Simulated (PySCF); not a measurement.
# C₅H₉FGe: what the fields show

```xyz
16

C     2.0970   -0.7104    0.9066
Ge    0.8749   -0.0337   -0.4945
C    -0.7553   -1.1519   -0.7675
C    -1.8668   -0.2607   -0.3100
C    -1.5829    0.9697    0.0796
F    -2.5613    1.8092    0.5031
C    -0.2025    1.5332    0.0898
H     2.8830    0.0089    1.1164
H     2.5607   -1.6431    0.5997
H     1.5385   -0.8880    1.8218
H     1.6397    0.2416   -1.7735
H    -0.7426   -2.0720   -0.1808
H    -0.9110   -1.4450   -1.8065
H    -2.8801   -0.6327   -0.3040
H     0.0459    1.8929    1.0893
H    -0.1449    2.3911   -0.5808
```

Geometry: GFN2-xTB.

All numbers below come from PBE0/def2-SVPD, SCF density, gas phase (PySCF).

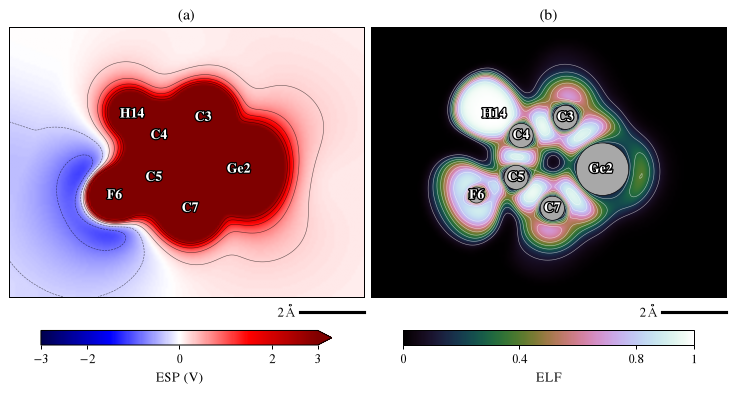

Figure 1. (a) electrostatic potential; (b) ELF on the plane of atoms F6, C5 and C7. Grey discs cover the atomic cores in the ELF map.

Question: Read the bonding off the picture.

Answer:
- Atoms in the plane: Ge, C, F and H.
- C–C (1.32 Å): the ELF peaks at about 0.95 between the atoms (a short, multiple covalent bond).
- C–F (1.36 Å): the ELF peaks at about 0.85 between the atoms (a shared but strongly polarised pair).
- C–Ge (2.00 Å): the ELF peaks at about 0.95 in the valence shell of C, 0.7 Å from its nucleus, and is about 0.70 at the midpoint.
- C–H (1.08 Å): the ELF climbs to about 1 towards the hydrogen, as it does in any bond to H; an ordinary covalent bond to hydrogen.
- C–C (1.49 Å): the ELF peaks at about 0.95 between the atoms; a covalent bond.
- The ELF also peaks beside F6, away from the bonds: lone-pair regions.
- In this plane, outside the dense part of the molecule, the potential is most negative (−1.1 V) near F6.

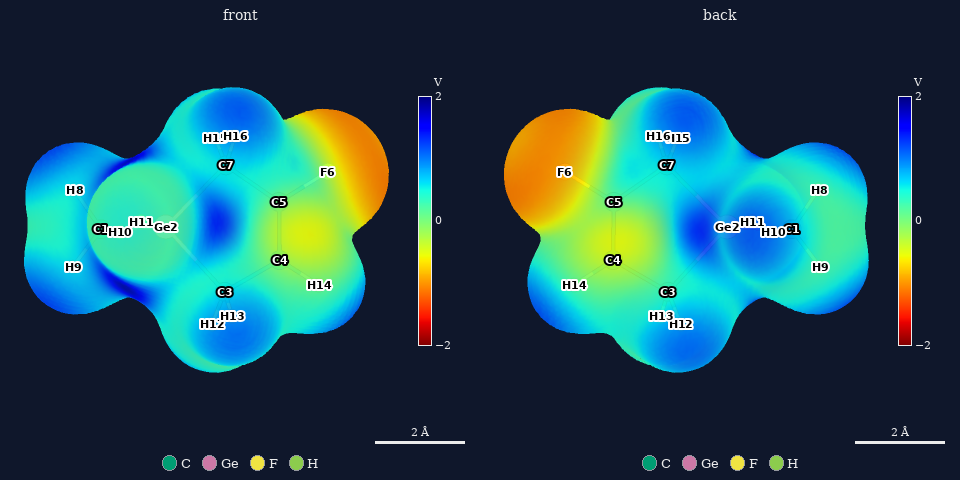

Figure 2. The electrostatic potential painted on the density surface at 0.004 e/bohr³, seen from the front and from behind; the colour scale runs from red (negative) to blue (positive).

Question: Where is the surface potential most negative and most positive?

Answer: The most negative region (about −1.1 V, or −25 kcal/mol for a unit charge) lies over F6, the most positive (about +1.7 V, or +39 kcal/mol for a unit charge) over Ge2.

Question: What dipole moment does the calculation give?

Answer: Its dipole moment is 2.13 D.

Time and hardware: the TDDFT PBE0/def2-SVPD run behind this (16 atoms in its input) took 2.2 min of wall time on one thread of Intel Xeon at 2.5 GHz, with a peak memory of 0.99 GiB. The host was shared with other jobs.
